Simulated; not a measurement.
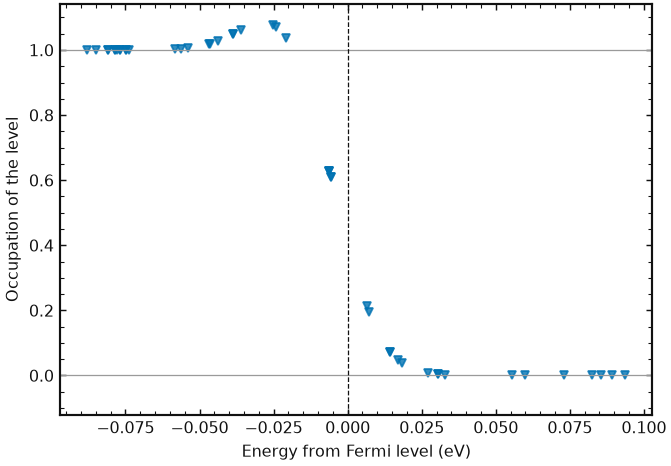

Occupations of the one-electron levels of the k mesh against their energy, from a run on ZrTiO₆, space group Fm-3m, 8 atoms in the cell, with the program.

Name the smearing function and its width.

Answer. cold (Marzari-Vanderbilt) smearing with a width of 0.02 eV. The occupations overshoot 1 below the Fermi level (up to 1.08) but never turn negative, and they are not symmetric about it.

The run behind this (8 atoms in its input) needed 81 s of wall time on one thread of Arm Neoverse V2. The host was shared, and the program was a development build.
